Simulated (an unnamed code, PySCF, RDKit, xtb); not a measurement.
**C6H8Cl2: which of the isomers drawn lies lowest?**

Which of a sample of isomers of C6H8Cl2 is the most stable in the gas at 298.15 K, and what are its properties? The sample is small against all isomers, and the most stable one of this formula need not be in it.

The funnel: GFN2-xTB relaxations, single points with a density functional, relaxations at PBE-D3(BJ)/def2-SVP, harmonic vibrations (at GFN2-xTB), and a last energy at a higher level. All values are calculated.

1 further run of the same task is left out (set aside as unsound or not needed).

### Step 1. Drawing up candidates

Isomers were taken from a list of plausible structures; this is a sample, not all of them. That gives 14 candidates.

```
label                        SMILES     spin
 c026               ClC=C1CC(CCl)C1  singlet
 c071              C=CCC(Cl)(Cl)C=C  singlet
 c090            C=C(/C=C(\C)Cl)CCl  singlet
 c173              C=CCC(=C)C(Cl)Cl  singlet
 c239      C=C(CCl)[C@@H]1C[C@H]1Cl  singlet
 c254             CC/C=C(Cl)/C=C/Cl  singlet
 c300      C=C1C[C@@H](Cl)C[C@H]1Cl  singlet
 c707             CCC1(C(Cl)Cl)C=C1  singlet
 c713  ClC[C@@H]1[C@H]2C[C@]1(Cl)C2  singlet
 c716              C=C(/C=C/CCl)CCl  singlet
 c732              C=CC/C=C/C(Cl)Cl  singlet
 c845     CC1=CC[C@@H](Cl)[C@@H]1Cl  singlet
 c885            C=C/C(=C/C)C(Cl)Cl  singlet
 c978              C=C(C)CC=C(Cl)Cl  singlet
```

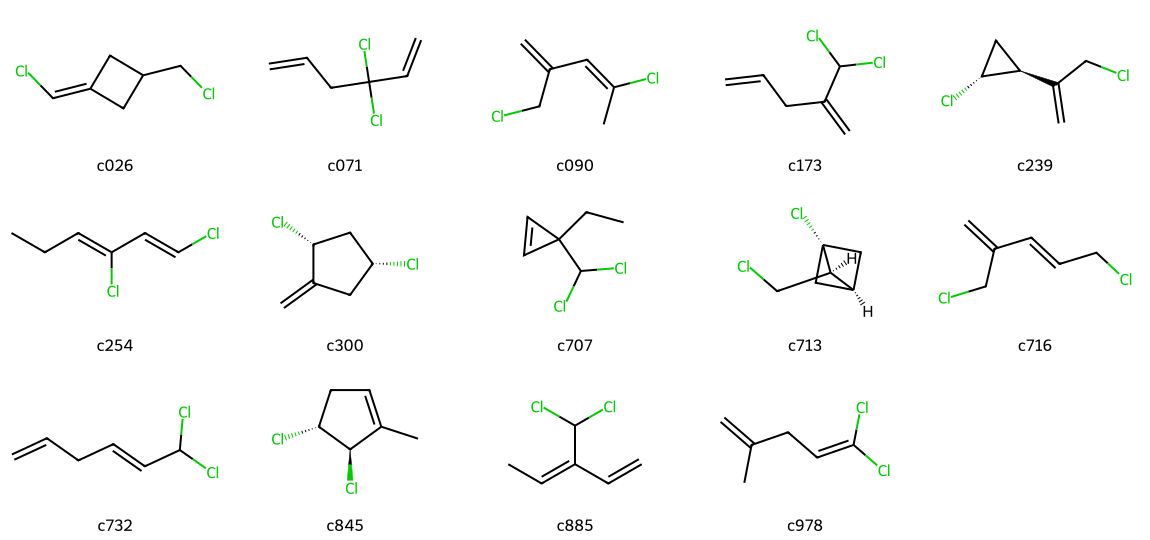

Structural formulas of the candidates.

Candidates are built by distance geometry, with a force field where one applies, in up to four conformers (letters a to d).

### Step 2. Search with GFN2-xTB

All 41 starts are relaxed the same way. One of them, c239a (taken from a list of plausible isomers, embedded by distance geometry and MMFF94), in full:

The input, start.xyz:

```xyz
16
c239a
C     -1.023334    -0.606070     1.023772
C     -0.147115     0.213918     0.440736
C     -0.310512     0.669819    -1.024923
C      1.129525     0.639089     1.070598
C      1.076682     1.200144     2.454362
C      1.357403     2.119439     1.305176
Cl     0.816329    -0.202578    -2.118019
Cl     2.965141     2.790162     1.135835
H     -0.896835    -0.988645     2.041194
H     -1.934665    -0.964125     0.506935
H     -0.146379     1.720360    -1.087188
H     -1.333578     0.437835    -1.340674
H      1.999022     0.047576     0.840294
H      0.079575     1.321181     2.987890
H      1.914660     0.961030     3.094467
H      0.589929     2.796857     1.036026
```

Started as:

```
$ xtb start.xyz --gfn 2 --opt
```

Log (excerpt; [...] marks lines left out):

```text
* xtb version 6.7.1
[...]
          :  # basis functions                  52          :
[...]
          :  # electrons                        46          :
[...]
          :  Hamiltonian                  GFN2-xTB          :
[...]
          :  net charge                          0          :
          :  unpaired electrons                  0          :
[...]
   *** convergence criteria satisfied after 13 iterations ***
[...]
   *** GEOMETRY OPTIMIZATION CONVERGED AFTER 36 ITERATIONS ***
[...]
   *** convergence criteria satisfied after 3 iterations ***
[...]
         ::                     SUMMARY                     ::
         :::::::::::::::::::::::::::::::::::::::::::::::::::::
         :: total energy             -25.977827258616 Eh    ::
         :: gradient norm              0.000292434248 Eh/a0 ::
         :: HOMO-LUMO gap              4.440364101778 eV    ::
         ::.................................................::
         :: SCC energy               -26.263672939399 Eh    ::
         :: -> isotropic ES            0.011853311979 Eh    ::
         :: -> anisotropic ES          0.000146162267 Eh    ::
         :: -> anisotropic XC          0.013027724508 Eh    ::
         :: -> dispersion             -0.012828832467 Eh    ::
         :: repulsion energy           0.285845680782 Eh    ::
         :: add. restraining           0.000000000000 Eh    ::
         :: total charge               0.000000000000 e     ::
         :::::::::::::::::::::::::::::::::::::::::::::::::::::
[...]
        23        2.0000           -0.4036964             -10.9851 (HOMO)
        24                         -0.2405161              -6.5448 (LUMO)
[...]
          | TOTAL ENERGY              -25.977827258616 Eh   |
          | GRADIENT NORM               0.000292434248 Eh/α |
          | HOMO-LUMO GAP               4.440364101778 eV   |
           -------------------------------------------------
[...]
```

### Step 3. Distinct minima at GFN2-xTB

41 of the 41 relaxations converged; 1 ended on a minimum already found. 40 distinct structures remain, the lowest 22 here:

```
label  start                                SMILES after     spin  energy (kcal/mol)
c845a  drawn                   CC1=CC[C@@H](Cl)[C@@H]1Cl  singlet                0.0
c300a  drawn                    C=C1C[C@@H](Cl)C[C@H]1Cl  singlet                4.0
c026a  drawn                             ClC=C1CC(CCl)C1  singlet               17.8
c026c  drawn                             ClC=C1CC(CCl)C1  singlet               17.8
c026b  drawn                             ClC=C1CC(CCl)C1  singlet               18.0
c026d  drawn                             ClC=C1CC(CCl)C1  singlet               18.1
c254a  drawn                           CC/C=C(Cl)/C=C/Cl  singlet               21.9
c254b  drawn                           CC/C=C(Cl)/C=C/Cl  singlet               25.1
c978a  drawn                            C=C(C)CC=C(Cl)Cl  singlet               26.4
c090a  drawn                          C=C(/C=C(\C)Cl)CCl  singlet               26.5
c978b  drawn                            C=C(C)CC=C(Cl)Cl  singlet               27.0
c978c  drawn                            C=C(C)CC=C(Cl)Cl  singlet               27.2
c090b  drawn                          C=C(/C=C(\C)Cl)CCl  singlet               28.1
c239a  drawn                    C=C(CCl)[C@@H]1C[C@H]1Cl  singlet               29.5
c239b  drawn                    C=C(CCl)[C@@H]1C[C@H]1Cl  singlet               30.0
c239c  drawn                    C=C(CCl)[C@@H]1C[C@H]1Cl  singlet               30.1
c716a  drawn                            C=C(/C=C/CCl)CCl  singlet               31.2
c716b  drawn                            C=C(/C=C/CCl)CCl  singlet               31.7
c716c  drawn                            C=C(/C=C/CCl)CCl  singlet               32.6
c885b  drawn                          C=C/C(=C/C)C(Cl)Cl  singlet               32.6
c885a  drawn                          C=C/C(=C/C)C(Cl)Cl  singlet               32.9
c713a  drawn  [Cl][CH2][CH]1[CH]2[CH2][C]1([Cl])[CH2]2 ‡  singlet               33.0
```

‡ marks the bonded skeleton alone, with all bonds drawn single: no Lewis structure was assigned that passes a check against the bond lengths.

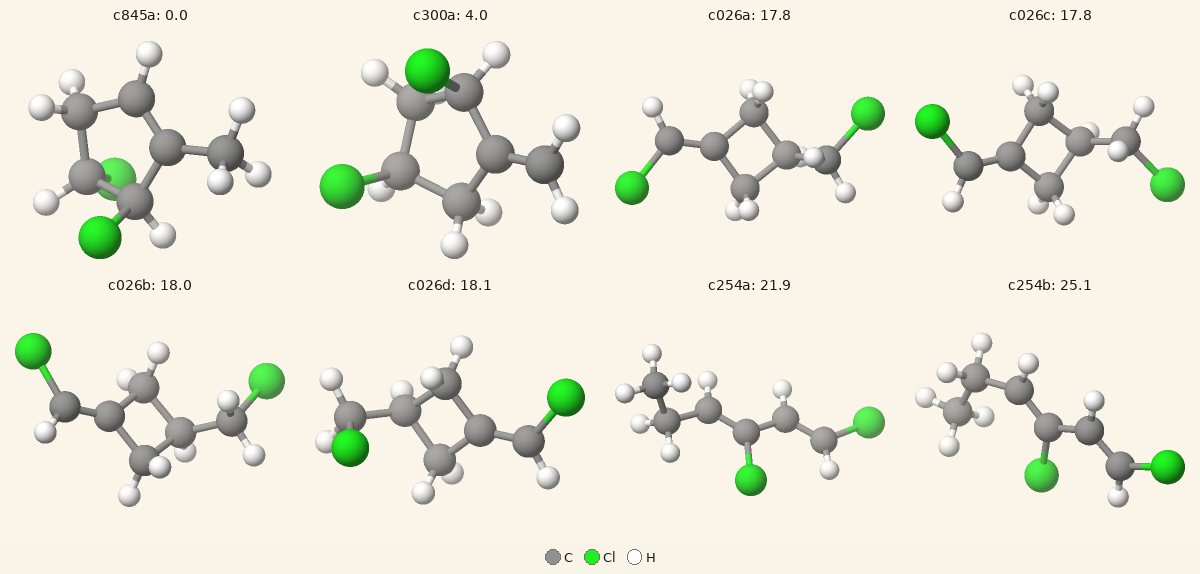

The 8 lowest minima that did not fall apart, with their GFN2-xTB energies in kcal/mol.

### Step 4. Single points on the low minima

A choice of the minima (the low ones first, few conformers of a pattern, up to a cap) and the lowest that fell apart get a single point at r2SCAN-D4/def2-SVP on the tight-binding geometry, and one at HF/STO-3G for comparison. The lowest singlets are also tried as triplets at the same geometry (label ending in t). Within 30 kcal/mol but not screened, among others: c026b, c026d, c978c. The first, c845a:

The input, input.yaml:

```yaml
crystal:
  periodic: [false, false, false]
  atoms:
    - {symbol: C, position_ang: [-1.913367, 1.193397, 0.336932]}
    - {symbol: C, position_ang: [-0.511320, 1.190473, 0.830573]}
    - {symbol: C, position_ang: [0.126514, 2.110032, 1.544873]}
    - {symbol: C, position_ang: [1.553760, 1.740412, 1.818370]}
    - {symbol: C, position_ang: [1.608741, 0.261364, 1.423997]}
    - {symbol: C, position_ang: [0.417191, 0.061574, 0.488923]}
    - {symbol: Cl, position_ang: [1.360400, -0.760947, 2.869415]}
    - {symbol: Cl, position_ang: [0.960284, 0.246921, -1.221419]}
    - {symbol: H, position_ang: [-2.451591, 0.329572, 0.726587]}
    - {symbol: H, position_ang: [-2.426287, 2.099284, 0.645032]}
    - {symbol: H, position_ang: [-1.923705, 1.129528, -0.750770]}
    - {symbol: H, position_ang: [-0.294169, 3.032584, 1.901888]}
    - {symbol: H, position_ang: [1.837218, 1.897489, 2.858736]}
    - {symbol: H, position_ang: [2.229024, 2.327360, 1.189633]}
    - {symbol: H, position_ang: [2.557184, -0.049672, 0.987867]}
    - {symbol: H, position_ang: [-0.027093, -0.931705, 0.550230]}
basis:
  gaussian:
    orbitals: def2-SVP
total_charge: 0
hamiltonian:
  xc: r2scan
  dispersion: d4
scf:
  lower_state_search: off
```

Started as:

```
$ dft run input.yaml --threads 4 --pin off --max-ram 7830MiB --events-out events.jsonl --progress --plain --runs-dir runs
```

Log (excerpt; [...] marks lines left out):

```text
Warning: RAYON_NUM_THREADS=4 ignored (pool sized by the plan → 4); use --threads N
Functional definition: r2SCAN
  name "r2SCAN"
[...]
1802 factors; their error is unknown
[...]
mean field -31379.80376182 eV, -1153.1865182520 hartree, gradient 9.7e-6 eV, S^2 0.000000; 0 other end points of the search recorded, 0 dependent functions left out
reference -31379.80377217 eV, -1153.1865186324 hartree; 39, 39 occupied and 121, 121 virtual orbitals, 1802 factors
Total energy: -31379.93708924 eV, -1153.1914179444 hartree
Checks for a lower state left out: stability, starts, cluster_reference, orbital_swaps, neighbouring_geometries, increment
```

Run time: 2.2 s. Hardware: 4 threads of Arm Neoverse V2, shared host; peak memory 0.24 GiB.

Relative energies in kcal/mol, each column from its lowest structure that stays in one piece:

```
 label                     SMILES     spin  GFN2-xTB  HF/STO-3G  r2SCAN-D4/def2-SVP
 c845a  CC1=CC[C@@H](Cl)[C@@H]1Cl  singlet       0.0        0.0                 0.0
 c300a   C=C1C[C@@H](Cl)C[C@H]1Cl  singlet       4.0        5.0                 7.4
 c254a          CC/C=C(Cl)/C=C/Cl  singlet      21.9       45.4                18.1
 c254b          CC/C=C(Cl)/C=C/Cl  singlet      25.1       50.1                21.8
 c090a         C=C(/C=C(\C)Cl)CCl  singlet      26.5       49.5                21.8
 c090b         C=C(/C=C(\C)Cl)CCl  singlet      28.1       50.5                24.6
 c026c            ClC=C1CC(CCl)C1  singlet      17.8       25.8                25.8
 c026a            ClC=C1CC(CCl)C1  singlet      17.8       25.7                25.8
 c978a           C=C(C)CC=C(Cl)Cl  singlet      26.4       52.9                25.8
 c978b           C=C(C)CC=C(Cl)Cl  singlet      27.0       53.3                27.2
 c239a   C=C(CCl)[C@@H]1C[C@H]1Cl  singlet      29.5       46.7                30.1
c254at          CC/C=C(Cl)/C=C/Cl  triplet         –          –                84.1
c845at  CC1=CC[C@@H](Cl)[C@@H]1Cl  triplet         –          –                90.7
c300at   C=C1C[C@@H](Cl)C[C@H]1Cl  triplet         –          –                92.0
```

### Step 5. Third filter: density-functional geometries

3 candidates are relaxed at PBE-D3(BJ)/def2-SVP (chosen among the lowest in one piece). The first, c845a:

input.yaml: that of step 4 with these lines changed.

```diff
@@ -22,7 +22,8 @@
     orbitals: def2-SVP
-total_charge: 0
-hamiltonian:
-  xc: r2scan
-  dispersion: d4
+relax:
+  f_tol: 0.006
 scf:
   lower_state_search: off
+hamiltonian:
+  xc: pbe
+  dispersion: d3bj
```

Started as:

```
$ dft run input.yaml --threads 4 --pin off --max-ram 7830MiB --events-out events.jsonl --progress --plain --runs-dir runs
```

Log (excerpt; [...] marks lines left out):

```text
Warning: RAYON_NUM_THREADS=4 ignored (pool sized by the plan → 4); use --threads N
[...]
Functional definition: PBE
  name "PBE"
[...]
1802 factors; their error is unknown
[...]
mean field -31366.37370957 eV, -1152.6929729350 hartree, gradient 3.7e-6 eV, S^2 0.000000; 0 other end points of the search recorded, 0 dependent functions left out
[...]
reference -31366.37374704 eV, -1152.6929743120 hartree; 39, 39 occupied and 121, 121 virtual orbitals, 1802 factors
[...]
Atom 12 at     1.921603     1.921923     2.853919 Å, force     0.000035     0.000451    -0.000767 eV/Å
Atom 13 at     2.236716     2.334602     1.144229 Å, force    -0.000070    -0.000349    -0.001246 eV/Å
Atom 14 at     2.572672    -0.084696     1.003897 Å, force     0.000187    -0.000384     0.000245 eV/Å
Atom 15 at     0.000933    -0.960123     0.534487 Å, force    -0.000832     0.000097     0.000522 eV/Å
Dipole moment:    -0.120522     0.253760     0.056440 e Å
Checks for a lower state left out: stability, starts, cluster_reference, orbital_swaps, neighbouring_geometries, increment
```

Wall time 12 s (4 threads of Arm Neoverse V2, shared host); peak memory 0.24 GiB.

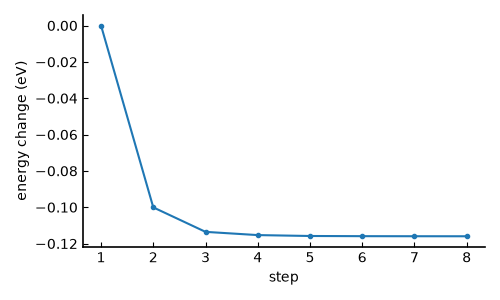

Energy along the run, all evaluated steps.

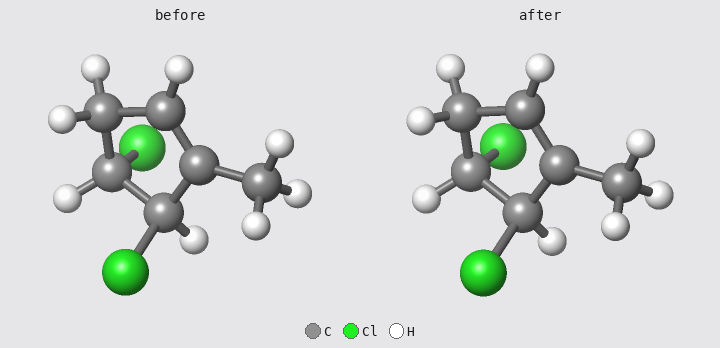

Before and after, at one scale.

After the run. Bond lengths: C1–C2 1.493 Å, C2–C3 1.353 Å, C3–C4 1.507 Å, C4–C5 1.539 Å, C2–C6 1.508 Å, C5–C6 1.538 Å, C5–Cl7 1.820 Å, C6–Cl8 1.845 Å, C1–H9 1.111 Å, C1–H10 1.106 Å, C1–H11 1.111 Å, C3–H12 1.101 Å, C4–H13 1.108 Å, C4–H14 1.114 Å, C5–H15 1.104 Å, C6–H16 1.106 Å. Some angles: C1–C2–C3 128.9°, C1–C2–C6 121.4°, C3–C2–C6 109.5°, C2–C3–C4 112.5°, C3–C4–C5 102.8°, C4–C5–C6 104.6°, C4–C5–Cl7 110.0°, C6–C5–Cl7 107.8°, C2–C6–C5 104.4°, C2–C6–Cl8 109.3°.

### Step 6. After refinement

```
label     spin  r2SCAN-D4/def2-SVP (kcal/mol)  PBE-D3(BJ)/def2-SVP, relaxed (kcal/mol)  time
c845a  singlet                            0.0                                      0.0  12 s
c300a  singlet                            7.4                                      7.0  19 s
c254a  singlet                           18.1                                     16.6   9 s
```

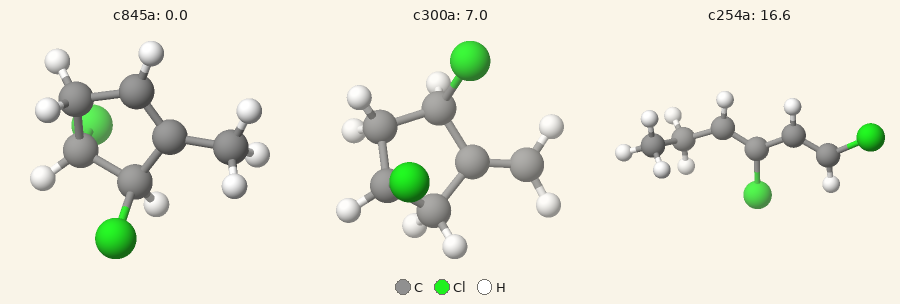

The relaxed structures, with energies at PBE-D3(BJ)/def2-SVP in kcal/mol.

### Step 7. Are they minima? Harmonic frequencies

The lowest few in one piece go on as finalists. In this search the thermal terms come from GFN2-xTB at its own nearest minimum. The first, c845a:

The input, start.xyz:

```xyz
16
c845a
C     -1.928908     1.196888     0.335567
C     -0.525654     1.177669     0.843622
C      0.125538     2.108527     1.579028
C      1.569161     1.749093     1.817661
C      1.617591     0.258432     1.438993
C      0.423198     0.060853     0.489849
Cl     1.333248    -0.769368     2.914179
Cl     0.981641     0.265415    -1.256836
H     -2.499184     0.315935     0.700667
H     -2.466673     2.113505     0.643562
H     -1.931784     1.141585    -0.773965
H     -0.327316     3.047427     1.932007
H      1.921603     1.921923     2.853919
H      2.236716     2.334602     1.144229
H      2.572672    -0.084696     1.003897
H      0.000933    -0.960123     0.534487
```

Started as:

```
$ xtb start.xyz --gfn 2 --ohess tight
```

Log (excerpt; [...] marks lines left out):

```text
[...]
         ::                     SUMMARY                     ::
         :::::::::::::::::::::::::::::::::::::::::::::::::::::
         :: total energy             -26.024888909227 Eh    ::
         :: gradient norm              0.000088735709 Eh/a0 ::
         :: HOMO-LUMO gap              4.694366486581 eV    ::
         ::.................................................::
         :: SCC energy               -26.296187277090 Eh    ::
         :: -> isotropic ES            0.011572440367 Eh    ::
         :: -> anisotropic ES          0.000402111958 Eh    ::
         :: -> anisotropic XC          0.010771243814 Eh    ::
         :: -> dispersion             -0.014115442760 Eh    ::
         :: repulsion energy           0.271298367863 Eh    ::
         :: add. restraining           0.000000000000 Eh    ::
         :: total charge              -0.000000000000 e     ::
         :::::::::::::::::::::::::::::::::::::::::::::::::::::
[...]
          | TOTAL ENERGY              -26.024888909990 Eh   |
          | TOTAL ENTHALPY            -25.892426698907 Eh   |
          | TOTAL FREE ENERGY         -25.936103759991 Eh   |
          | GRADIENT NORM               0.000086037415 Eh/α |
[...]
```

### Step 8. Zero-point energy and free-energy terms

As xtb prints them, at 298.15 K, with its own treatment of low modes:

```
label                     SMILES     spin  lowest mode (cm⁻¹)  zero-point (kcal/mol)  G − E (kcal/mol)
c845a  CC1=CC[C@@H](Cl)[C@@H]1Cl  singlet                  52                   77.2              55.7
c300a   C=C1C[C@@H](Cl)C[C@H]1Cl  singlet                  42                   77.4              56.3
c254a          CC/C=C(Cl)/C=C/Cl  singlet                  26                   75.7              53.1
```

### Step 9. Last filter: a higher level

Single points at CCSD(T)/def2-SVP + MP2/def2-TZVPP - MP2/def2-SVP on the refined geometries decide the order.

c845a, CCSD(T)/def2-SVP:

The input, input.yaml:

```yaml
crystal:
  periodic: [false, false, false]
  atoms:
    - {symbol: C, position_ang: [-1.928908, 1.196888, 0.335567]}
    - {symbol: C, position_ang: [-0.525654, 1.177669, 0.843622]}
    - {symbol: C, position_ang: [0.125538, 2.108527, 1.579028]}
    - {symbol: C, position_ang: [1.569161, 1.749093, 1.817661]}
    - {symbol: C, position_ang: [1.617591, 0.258432, 1.438993]}
    - {symbol: C, position_ang: [0.423198, 0.060853, 0.489849]}
    - {symbol: Cl, position_ang: [1.333248, -0.769368, 2.914179]}
    - {symbol: Cl, position_ang: [0.981641, 0.265415, -1.256836]}
    - {symbol: H, position_ang: [-2.499184, 0.315935, 0.700667]}
    - {symbol: H, position_ang: [-2.466673, 2.113505, 0.643562]}
    - {symbol: H, position_ang: [-1.931784, 1.141585, -0.773965]}
    - {symbol: H, position_ang: [-0.327316, 3.047427, 1.932007]}
    - {symbol: H, position_ang: [1.921603, 1.921923, 2.853919]}
    - {symbol: H, position_ang: [2.236716, 2.334602, 1.144229]}
    - {symbol: H, position_ang: [2.572672, -0.084696, 1.003897]}
    - {symbol: H, position_ang: [0.000933, -0.960123, 0.534487]}
basis:
  gaussian:
    orbitals: def2-SVP
correlation:
  method: ccsd_t
  frozen_orbitals: {H: 0, Cl: 5, C: 1}
```

Started as:

```
$ dft run input.yaml --threads 4 --pin off --max-ram 7830MiB --events-out events.jsonl --progress --plain --runs-dir runs
```

Log (excerpt; [...] marks lines left out):

```text
Warning: RAYON_NUM_THREADS=4 ignored (pool sized by the plan → 4); use --threads N
Functional definition: HF
  name "HF"
[...]
1616 factors; integrals over basis functions are off by at most 1.4e-3 eV
[...]
mean field -31303.74671643 eV, -1150.3914733871 hartree, gradient 2.2e-6 eV, S^2 0.000000; 0 other end points of the search recorded, 0 dependent functions left out; unrestricted orbitals would lower it
16 core orbitals not correlated: weight in the atoms' cores, before any rotation towards them, 1.000 or more for the frozen orbitals, at most 0.000 for the correlated occupied ones
reference -31303.74671643 eV, -1150.3914733871 hartree; 23, 23 occupied and 121, 121 virtual orbitals, 1616 factors
second order -29.64437336 eV of doubles, -0.00000000 eV of singles
cycle   1  -30.78069183 eV  change    -1.1e0 eV  update   1.2e-1
[...]
cycle   8  -31.71384233 eV  change   -2.4e-5 eV  update   4.3e-5
perturbative correction -1.09977067 eV, -0.0404158266 hartree
Total energy: -31336.56032943 eV, -1151.5973514229 hartree
```

It took 43 s on 4 threads of Arm Neoverse V2, shared host; peak memory 1.7 GiB.

### Step 10. c845a at MP2/def2-TZVPP

input.yaml: that of step 9 with these lines changed.

```diff
@@ -1 +1,4 @@
+basis:
+  gaussian:
+    orbitals: def2-TZVPP
 crystal:
@@ -19,7 +22,7 @@
     - {symbol: H, position_ang: [0.000933, -0.960123, 0.534487]}
-basis:
-  gaussian:
-    orbitals: def2-SVP
+total_charge: 0
+magnetization:
+  spin_polarized: false
 correlation:
-  method: ccsd_t
+  method: mp2
   frozen_orbitals: {H: 0, Cl: 5, C: 1}
```

Started as:

```
$ dft run input.yaml --threads 4 --pin off --max-ram 7830MiB --events-out events.jsonl --progress --plain --runs-dir runs
```

Log (excerpt; [...] marks lines left out):

```text
Warning: RAYON_NUM_THREADS=4 ignored (pool sized by the plan → 4); use --threads N
[... 2 set-up lines as earlier in the session ...]
[...]
2275 factors; integrals over basis functions are off by at most 1.1e-3 eV
[...]
mean field -31319.20730296 eV, -1150.9596394625 hartree, gradient 5.6e-6 eV, S^2 0.000000; 0 other end points of the search recorded, 0 dependent functions left out; unrestricted orbitals would lower it
[...]
16 core orbitals not correlated: weight in the atoms' cores, before any rotation towards them, 1.000 or more for the frozen orbitals, at most 0.000 for the correlated occupied ones
reference -31319.20730296 eV, -1150.9596394625 hartree; 23, 23 occupied and 343, 343 virtual orbitals, 2275 factors
second order -37.41266503 eV of doubles, -0.00000000 eV of singles
Total energy: -31356.61996798 eV, -1152.3345295430 hartree
```

It took 13 s on 4 threads of Arm Neoverse V2, shared host; peak memory 1.7 GiB.

(Continued in part 2 of 2.)
